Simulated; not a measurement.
## Single-point calculation of MgAl₂C₂

- system: MgAl₂C₂ (Fddd, 10 atoms in the cell)
- method: DFT PBE, scalar-relativistic, plane waves, PAW, spin-polarised

The structure was made by swapping elements on the sites of another compound; it need not be a known phase. It belongs to a series of runs on one base structure; here: CaB2Rh2 type (Fddd, No. 70). Figures and captions count atoms from 1; the log counts them from 0 in places.

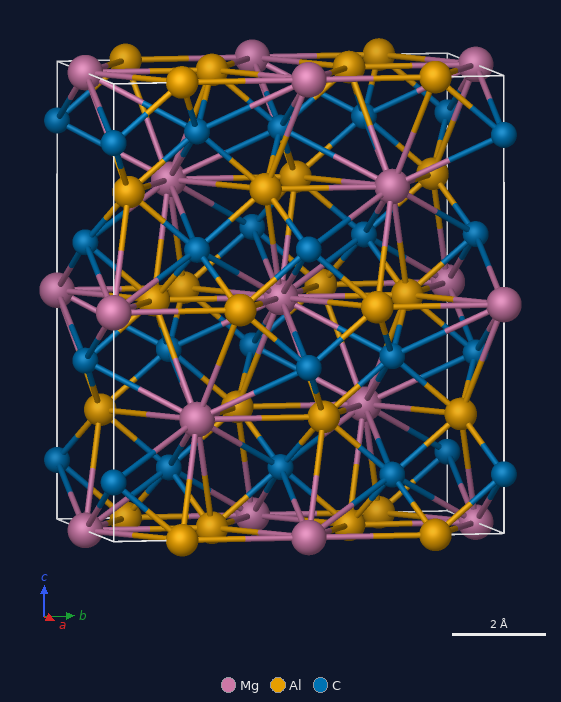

Figure 1. The structure (ball-and-stick view of the cell 4 times as large as that of the calculation, set on its symmetry axes, seen at an oblique angle). An atom can appear more than once, as a periodic image.

**Input**
```yaml
crystal:
  lattice:
    - [0.0, 4.3443264512, 4.9865721149]
    - [2.7420034484, 0.0, 4.9865721149]
    - [2.7420034484, 4.3443264512, 0.0]
  atoms:
    - { symbol: Mg, position: [0.75, 0.75, 0.75] }
    - { symbol: Mg, position: [0.5, 0.5, 0.5] }
    - { symbol: Al, position: [0.0745, 0.4255, 0.0745] }
    - { symbol: Al, position: [0.4255, 0.0745, 0.4255] }
    - { symbol: Al, position: [0.1755, 0.8245, 0.1755] }
    - { symbol: Al, position: [0.8245, 0.1755, 0.8245] }
    - { symbol: C, position: [0.1207, 0.1207, 0.3793], spin: 1.0 }
    - { symbol: C, position: [0.3793, 0.3793, 0.1207], spin: 1.0 }
    - { symbol: C, position: [0.1293, 0.1293, 0.8707], spin: 1.0 }
    - { symbol: C, position: [0.8707, 0.8707, 0.1293], spin: 1.0 }
basis:
  ecutwfc: 420
kpoints:
  mp_grid: { grid: [4, 4, 4] }
hamiltonian:
  xc: pbe
scf:
  occupations: { method: gaussian, width: 0.1 }
  lower_state_search: "off"
output:
  forces: true
  stress: true
  eigenvalues: true
  populations: true
magnetization:
  spin_polarized: true
```

Run on 1 thread of Arm Neoverse V2, 24 GiB of memory available, shared host.

Run as:
```bash
dft run input.yaml --threads 1 --pin off --max-ram 2560MiB --backend cpu --events-out ev --progress --plain --runs-dir out
```

**Log**
```
Engine: dft, aarch64-unknown-linux-gnu
Pseudopotentials: kind: paw
Pseudopotential: Mg, paw, valence charge 10, recommended cutoff 420 eV (normal), Mg.paw
Pseudopotential: Al, paw, valence charge 3, recommended cutoff 420 eV (normal), Al.paw
Pseudopotential: C, paw, valence charge 4, recommended cutoff 420 eV (normal), C.paw
Functional definition: PBE
  parameter kappa = 0.804
  parameter beta = 0.06672455060314922
  exchange = pbe_x(kappa = kappa, mu = beta*pi^2/3)
  correlation = pbe_c(beta = beta)
Crystal: 10 atoms, lattice volume = 118.802 Å³
Basis set: ecut = 420 eV, 2339 PW (Γ), exchange–correlation on 90×80×72 points (8 copies of the dense FFT grid, shifted against one another)
Bands: 36, of which v1, the nominal top of the filled ones, is band 24 counted from 1 (23 counted from 0)
Symmetry: 8 space group operations
Space group: Fddd (ITA 70), of the structure as read, at distance tolerance 4.9e-5 Å
Magnetic group: BNS 70.527 (UNI 625), of the structure as read, at distance tolerance 4.9e-5 Å
k-points: 18 of 64
Non-local potential: Mg, projectors of the file, l = 0: 3, l = 1: 2, l = 2: 1
Non-local potential: Al, projectors of the file, l = 0: 2, l = 1: 2, l = 2: 1
Non-local potential: C, projectors of the file, l = 0: 2, l = 1: 2, l = 2: 1
PAW form: soft (Blöchl's): semilocal exchange-correlation on the pseudo side does not see the compensation charge
PAW one-centre angular grid: Mg, 110 points (default); XC on 64 Gauss nodes
PAW one-centre angular grid: Al, 110 points (default); XC on 64 Gauss nodes
PAW one-centre angular grid: C, 110 points (default); XC on 64 Gauss nodes
Initial density: superposition of atomic densities (chi_scale 0.1, normalization cell, long waves kept (reshape's long-wave potential 0.03 eV rms))
Starting moments: Σ|m| = 4 μB on 4 of 10 sites
Initial wavefunctions: pseudopotential atomic-orbital guess
Functional: x = pbe(κ = 0.804, μ = 0.2195149727645171), c = pbe(β = 0.06672455060314922)
SCF iter   1: F=—  HF=-6998.898378 eV  |F-HF|=—  |Δ(HF+E_count)|=         —  Δρ=7.64e-2 (↑4.42e-2 ↓7.64e-2)  dr2=2.71e1  dr2_m=5.97e-1  M=0.845 μB ∫|m|=1.267 μB  β_m=0.30  ethr=3.10e-3  ⟨swp⟩=8.1  Hψ=6756  notcnv=0  defer=10
preconditioner: auto → Resta (q_TF=auto, 2.346 Å⁻¹)  ε∞=4.4  [insulator: Δε(μ)=0.167 eV  Ē_g=10.420 eV  σ=0.100 eV  W_gap=0.76  n_scr=26 (ndim 8)  ℏωp=19.3 eV  f_vac=0.000  D(μ)=0.51/eV (n_scr^D=0)  ε∞_Penn≈4.4]
spin=Collinear: Resta preconditioning applied to the charge; magnetization (m = ρ↑ − ρ↓) channel mixes plain (no charge-response kernel on spin).
SCF iter   2: F=—  HF=-6994.526357 eV  |F-HF|=—  |Δ(HF+E_count)|=    4.37e0  Δρ=3.76e-2 (↑1.87e-2 ↓3.76e-2)  dr2=4.00e0  dr2_m=3.48e-1  M=0.859 μB ∫|m|=1.034 μB  β_m=0.30  ethr=3.10e-3  ⟨swp⟩=2.7  Hψ=2480  notcnv=0  defer=193
preconditioner: auto → Kerker (q_TF=auto, 2.346 Å⁻¹)  [metal: Δε(μ)=0.007 eV  Ē_g=9.817 eV  σ=0.100 eV  W_gap=0.04  n_scr=26 (ndim 8)  ℏωp=19.3 eV  f_vac=0.000  D(μ)=4.58/eV (n_scr^D=40)]
spin=Collinear: Kerker preconditioning applied to the charge; magnetization (m = ρ↑ − ρ↓) channel mixes plain (no charge-response kernel on spin).
SCF iter   3: F=—  HF=-6993.842893 eV  |F-HF|=—  |Δ(HF+E_count)|=   6.83e-1  Δρ=1.55e-2 (↑1.55e-2 ↓1.53e-2)  dr2=3.69e-1  dr2_m=1.28e-1  M=1.126 μB ∫|m|=1.242 μB  β_m=0.30  ethr=3.10e-3  ⟨swp⟩=2.0  Hψ=1930  notcnv=0  defer=195
SCF iter   4: F=—  HF=-6993.800500 eV  |F-HF|=—  |Δ(HF+E_count)|=   4.24e-2  Δρ=8.97e-3 (↑8.97e-3 ↓7.91e-3)  dr2=2.46e-2  dr2_m=7.18e-2  M=1.102 μB ∫|m|=1.183 μB  β_m=0.30  ethr=7.70e-4  ⟨swp⟩=3.2  Hψ=2466  notcnv=0  defer=181
SCF iter   5: F=—  HF=-6993.831107 eV  |F-HF|=—  |Δ(HF+E_count)|=   3.06e-2  Δρ=6.48e-3 (↑6.47e-3 ↓6.48e-3)  dr2=5.66e-3  dr2_m=4.34e-2  M=1.070 μB ∫|m|=1.126 μB  β_m=0.30  ethr=5.12e-5  ⟨swp⟩=1.8  Hψ=1433  notcnv=0  defer=181
SCF iter   6: F=—  HF=-6993.847040 eV  |F-HF|=—  |Δ(HF+E_count)|=   1.59e-2  Δρ=5.09e-3 (↑4.95e-3 ↓5.09e-3)  dr2=4.48e-4  dr2_m=2.73e-2  M=1.034 μB ∫|m|=1.077 μB  β_m=0.30  ethr=1.18e-5  ⟨swp⟩=2.0  Hψ=1986  notcnv=0  defer=181
SCF iter   7: F=—  HF=-6993.858764 eV  |F-HF|=—  |Δ(HF+E_count)|=   1.17e-2  Δρ=4.01e-3 (↑3.99e-3 ↓4.01e-3)  dr2=2.21e-4  dr2_m=1.73e-2  M=1.002 μB ∫|m|=1.036 μB  β_m=0.30  ethr=9.34e-7  ⟨swp⟩=2.0  Hψ=1744  notcnv=0  defer=181
Mixer restart at iter 7: flushing history
spin-set hold released at iteration 7 (site moments contracting): the magnetisation degrees of freedom join the quasi-Newton model from the next iteration; the mixer history was flushed
SCF iter   8: F=—  HF=-6993.866110 eV  |F-HF|=—  |Δ(HF+E_count)|=   7.35e-3  Δρ=3.25e-3 (↑3.20e-3 ↓3.25e-3)  dr2=2.31e-4  dr2_m=1.13e-2  M=0.972 μB ∫|m|=1.001 μB  β_m=0.54  ethr=4.60e-7  ⟨swp⟩=2.6  Hψ=2088  notcnv=0  defer=181
SCF iter   9: F=—  HF=-6993.879090 eV  |F-HF|=—  |Δ(HF+E_count)|=   1.30e-2  Δρ=8.69e-4 (↑8.62e-4 ↓8.69e-4)  dr2=1.90e-4  dr2_m=7.81e-4  M=0.859 μB ∫|m|=0.869 μB  β_m=0.82  ethr=4.60e-7  ⟨swp⟩=3.1  Hψ=2387  notcnv=0  defer=181
SCF iter  10: F=—  HF=-6993.880099 eV  |F-HF|=—  |Δ(HF+E_count)|=   1.01e-3  Δρ=2.36e-4 (↑1.46e-4 ↓2.36e-4)  dr2=8.44e-5  dr2_m=3.41e-5  M=0.802 μB ∫|m|=0.808 μB  β_m=0.91  ethr=3.96e-7  ⟨swp⟩=2.1  Hψ=1719  notcnv=0  defer=181
SCF iter  11: F=—  HF=-6993.880143 eV  |F-HF|=—  |Δ(HF+E_count)|=   4.40e-5  Δρ=7.48e-5 (↑2.74e-5 ↓7.48e-5)  dr2=1.03e-5  dr2_m=1.29e-6  M=0.786 μB ∫|m|=0.792 μB  β_m=0.86  ethr=1.76e-7  ⟨swp⟩=2.0  Hψ=1837  notcnv=0  defer=181
SCF iter  12: F=—  HF=-6993.880143 eV  |F-HF|=—  |Δ(HF+E_count)|=   2.80e-7  Δρ=1.71e-5 (↑1.71e-5 ↓1.28e-5)  dr2=1.02e-6  dr2_m=1.49e-7  M=0.787 μB ∫|m|=0.792 μB  β_m=0.93  ethr=2.15e-8  ⟨swp⟩=1.5  Hψ=1410  notcnv=0  defer=181
iter 13 did not close the SCF: its close was put off for a magnetic moment that had not settled (scf_convergence_deferred on its scf_iter line)
SCF iter  13: F=-6993.880144 eV  HF=-6993.880144 eV  |F-HF|=3.61e-8  |Δ(HF+E_count)|=   4.85e-7  Δρ=5.74e-6 (↑5.18e-6 ↓5.74e-6)  dr2=4.98e-8  dr2_m=2.17e-8  M=0.786 μB ∫|m|=0.791 μB  β_m=0.96  ethr=2.08e-10  ⟨swp⟩=9.5  Hψ=6417  notcnv=0
iter 14 did not close the SCF: its close was put off for a magnetic moment that had not settled (scf_convergence_deferred on its scf_iter line)
SCF iter  14: F=-6993.880144 eV  HF=-6993.880144 eV  |F-HF|=7.13e-9  |Δ(HF+E_count)|=   1.13e-7  Δρ=2.71e-6 (↑1.70e-6 ↓2.71e-6)  dr2=8.61e-9  dr2_m=3.97e-9  M=0.785 μB ∫|m|=0.791 μB  β_m=0.98  ethr=1.04e-10  ⟨swp⟩=1.9  Hψ=3590  notcnv=0
iter 15 did not close the SCF: its close was put off for a magnetic moment that had not settled (scf_convergence_deferred on its scf_iter line)
SCF iter  15: F=-6993.880144 eV  HF=-6993.880144 eV  |F-HF|=1.75e-9  |Δ(HF+E_count)|=   2.22e-8  Δρ=8.34e-7 (↑7.27e-7 ↓8.34e-7)  dr2=6.12e-10  dr2_m=6.12e-10  M=0.785 μB ∫|m|=0.791 μB  β_m=0.99  ethr=1.79e-11  ⟨swp⟩=1.2  Hψ=3484  notcnv=0
SCF iter  16: F=-6993.880144 eV  HF=-6993.880144 eV  |F-HF|=6.73e-11  |Δ(HF+E_count)|=   4.60e-9  Δρ=2.04e-7 (↑1.66e-7 ↓2.04e-7)  dr2=2.42e-11  dr2_m=3.33e-11  M=0.785 μB ∫|m|=0.791 μB  ethr=1.28e-12  ⟨swp⟩=1.1  Hψ=3398  notcnv=0
SCF 1 converged in 16 iterations: F = -6993.880144 eV  dr2 = 2.42e-11
  greatest PAW one-centre occupation: 1.000 electrons in one spin orbital (limit 2), on the Mg atom at site 1 (counted from 0), in its partial waves of l = 0
```

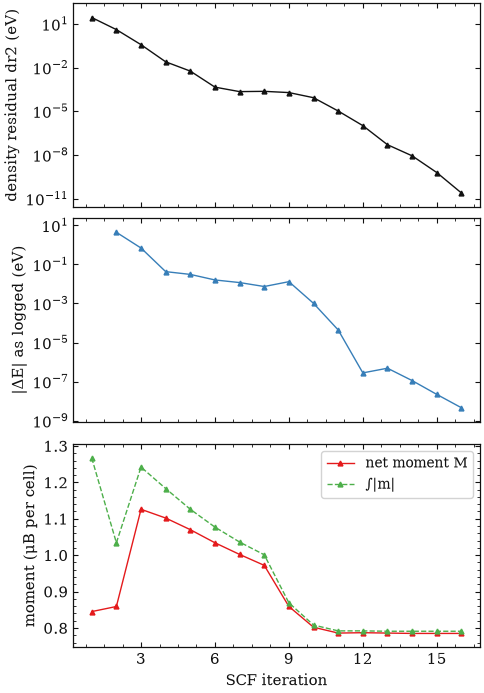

Figure 2. Convergence of the self-consistent field: density residual dr2, size of the energy change and magnetic moment against the SCF iteration. The residual falls almost steadily, with no more than small rises. The net moment starts and ends at 0.8 μB per cell.

```
SCF converged after 16 iterations
Magnetization: 0.7850 μB (24.3925 up, 23.6075 down)
Absolute magnetization: 0.7912 μB (∫|ρ↑−ρ↓|, with the PAW one-centre terms)
Spin contamination: 0.0259 ħ² per cell (⟨S²⟩ above its minimum at these occupations)
Per-site moments (μB) at R_I (Å): [(0.00816304428289427, 1.16303049506688), (0.008163044282894199, 1.1630304950668802), (0.009108609968115558, 0.798556061276047), (0.00910860996811556, 0.7985560612760471), (0.00910860996811555, 0.7985560612760471), (0.009108609968115546, 0.7985560612760472), (0.11753946206830003, 0.7985560612760472), (0.11753946206830003, 0.7985560612760471), (0.11753946206829995, 0.798556061276047), (0.11753946206829997, 0.7985560612760471)]
Free energy (F): -6993.880144 eV
Harris-Foulkes:  -6993.880144 eV  (|F-HF|=6.73e-11)
Internal energy: -6993.850910 eV  (E = F + TS)
E sigma→0 (E₀):  -6993.865527 eV
Entropy (-TS):   -0.029234 eV (-2.923 meV/atom)
Fermi energy:    9.287747 eV
--- Per-component energies (eV) ---
  E_band       = -572.607343
  E_kinetic    = 616.140764
  E_local      = -3558.470480  (includes V_loc(G=0)·N_el)
  E_nonlocal   = 345.968657
  E_hartree    = 1280.481535
  E_xc         = -416.912445
  E_vxc        = -438.901211  (∫ρ·V_xc dr)
  E_paw        = -2851.966956  (= ΣΔE_a)
  E_vpaw       = -98.307994  (= ΣTr[D̂ρ^β])
  E_aug_tail   = 0.000007  (compensation charges beyond the density's cutoff)
  E_ewald      = -2409.091992
  E_smearing   = -0.029234  (= −TS)
  E_closure    = -0.000000  (closes the sum)
  Σ components = -6993.880144   (vs F -6993.880144, Δ=0.00e0)
--- Forces (eV/Å), atoms counted from 1 ---
  atom   1  Mg    -0.00000000     0.00000000     0.00000000
  atom   2  Mg     0.00000000     0.00000000     0.00000000
  atom   3  Al     0.00000000     1.17550610     0.00000000
  atom   4  Al     0.00000000    -1.17550610     0.00000000
  atom   5  Al     0.00000000    -1.17550610     0.00000000
  atom   6  Al     0.00000000     1.17550610     0.00000000
  atom   7  C      0.00000000    -0.00000000    -1.71276375
  atom   8  C      0.00000000     0.00000000     1.71276375
  atom   9  C      0.00000000    -0.00000000     1.71276375
  atom  10  C      0.00000000     0.00000000    -1.71276375
  max |Σ_I F_I| component: 4.44e-16 eV/Å
--- Stress (GPa, compression-positive) ---
        9.160837       0.000000       0.000000
        0.000000      19.600350       0.000000
        0.000000       0.000000      24.933152
  P = ⅓ Tr σ = 17.8981 GPa (178.981 kbar)
--- Band table (eV; the first three rows and the last of 36) ---
  k-point 0 ↑: bands = ["-67.5921", "-67.5918", "-34.3571", "-34.3565", "-34.3494", "-34.3465", "-34.3455", "-34.3437", "-5.2859", "-2.4974", "-1.2526", "-0.2111", "1.6548", "1.7816", "2.8665", "4.0200", "4.1317", "4.4346", "5.2409", "5.5910", "7.2386", "7.5771", "7.6297", "8.9040", "10.2571", "10.4259", "10.7128", "10.9066", "12.3371", "13.0165", "13.6710", "13.6810", "14.8877", "16.0842", "16.5676", "17.0818"]
  k-point 1 ↑: bands = ["-67.5921", "-67.5918", "-34.3571", "-34.3566", "-34.3491", "-34.3467", "-34.3454", "-34.3439", "-4.9581", "-2.7015", "-1.8231", "-0.6745", "1.8591", "2.1937", "2.9083", "3.6553", "4.2375", "4.7525", "5.7492", "6.3441", "6.8922", "7.5661", "8.8658", "8.9764", "9.9968", "10.3037", "10.3562", "10.9562", "11.8077", "12.7259", "13.0480", "13.9059", "14.5080", "15.2969", "15.8284", "16.6087"]
  k-point 2 ↑: bands = ["-67.5920", "-67.5919", "-34.3570", "-34.3568", "-34.3487", "-34.3468", "-34.3454", "-34.3440", "-4.4129", "-3.1752", "-2.3471", "-0.8570", "1.7158", "2.0041", "3.3363", "3.7752", "5.1712", "5.2662", "6.2085", "6.2618", "6.8084", "7.4015", "7.8611", "9.5890", "9.6456", "10.3101", "10.9465", "11.6313", "11.9347", "12.8685", "12.9842", "13.6726", "13.9015", "14.1152", "14.9392", "15.4056"]
  k-point 17 ↓: bands = ["-67.5894", "-67.5894", "-34.3546", "-34.3546", "-34.3443", "-34.3443", "-34.3421", "-34.3421", "-4.0785", "-4.0785", "-0.6078", "-0.6078", "2.2227", "2.2227", "3.9006", "3.9006", "4.5841", "4.5841", "6.5322", "6.5322", "6.7883", "6.7883", "7.6953", "7.6953", "10.6457", "10.6457", "11.2582", "11.2582", "12.0048", "12.0048", "13.8511", "13.8511", "14.5113", "14.5113", "16.8816", "16.8816"]
--- Löwdin populations: 10 sites ---
  site symbol       q [e]    m [muB]
     0     Mg      8.6025     0.0122
     1     Mg      8.6025     0.0122
     2     Al      2.4889     0.0069
     3     Al      2.4889     0.0069
     4     Al      2.4889     0.0069
     5     Al      2.4889     0.0069
     6      C      5.0809     0.1780
     7      C      5.0809     0.1780
     8      C      5.0809     0.1780
     9      C      5.0809     0.1780
  spilling = 0.010750 (of n_electrons = 48.000000)
```

**File populations.tsv**
```
# site	symbol	l	j	q_up	q_dn
# orbitals = lowdin
# n_electrons = 48.000000
# spilling = 0.010750
0	Mg	0_2S	-	0.993722	0.993720
0	Mg	0_3S	-	0.313957	0.301797
0	Mg	1_2P	-	2.999635	2.999635
1	Mg	0_2S	-	0.993722	0.993720
1	Mg	0_3S	-	0.313957	0.301797
1	Mg	1_2P	-	2.999635	2.999635
2	Al	0_3S	-	0.317070	0.318941
2	Al	1_3P	-	0.930851	0.922047
3	Al	0_3S	-	0.317070	0.318941
3	Al	1_3P	-	0.930851	0.922047
4	Al	0_3S	-	0.317070	0.318941
4	Al	1_3P	-	0.930851	0.922047
5	Al	0_3S	-	0.317070	0.318941
5	Al	1_3P	-	0.930851	0.922047
6	C	0_2S	-	0.686150	0.671843
6	C	1_2P	-	1.943271	1.779594
7	C	0_2S	-	0.686150	0.671843
7	C	1_2P	-	1.943271	1.779594
8	C	0_2S	-	0.686150	0.671843
8	C	1_2P	-	1.943271	1.779594
9	C	0_2S	-	0.686150	0.671843
9	C	1_2P	-	1.943271	1.779594
```

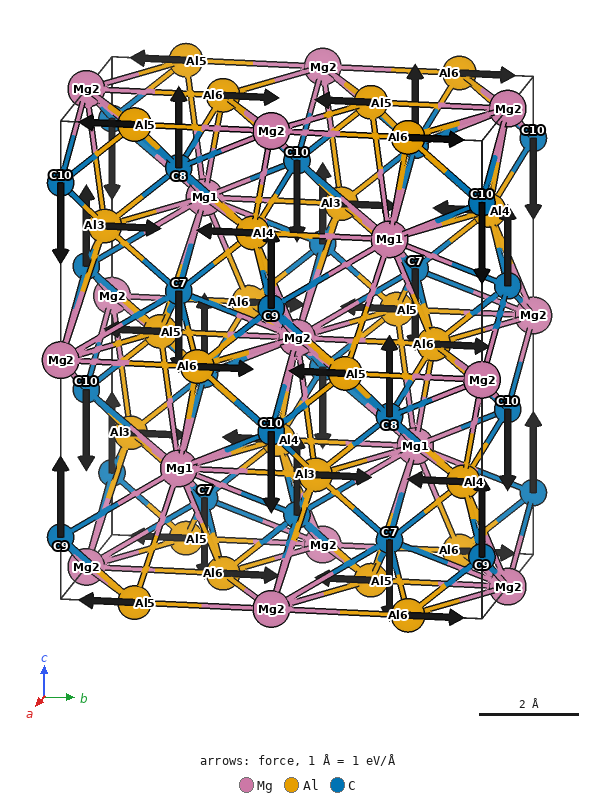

Figure 3. Forces on the atoms as black arrows (ball-and-stick view of the cell 4 times as large as that of the calculation, set on its symmetry axes, seen slightly off an axis; atoms are numbered from 1 in the order of the input). The largest act on all 4 C atoms (1.71 eV/Å); all 4 Al atoms (1.18 eV/Å). The geometry is not a stationary point of this energy.

**Key numbers**

| quantity | value |
| --- | --- |
| outcome | converged |
| space group (tolerance 0.01 Å) | Fddd (70) |
| electrons treated | 48 |
| free energy | −6993.8801 eV |
| Fermi energy | 9.288 eV |
| gap on the k-point mesh | none (metallic) |
| net moment of the cell | 0.78 μB |
| integrated absolute moment | 0.79 μB |
| pressure | 17.90 GPa |
| largest force (length of the vector) | 1.713 eV/Å |
| wall time | 16 s |
| peak memory | 0.43 GiB |
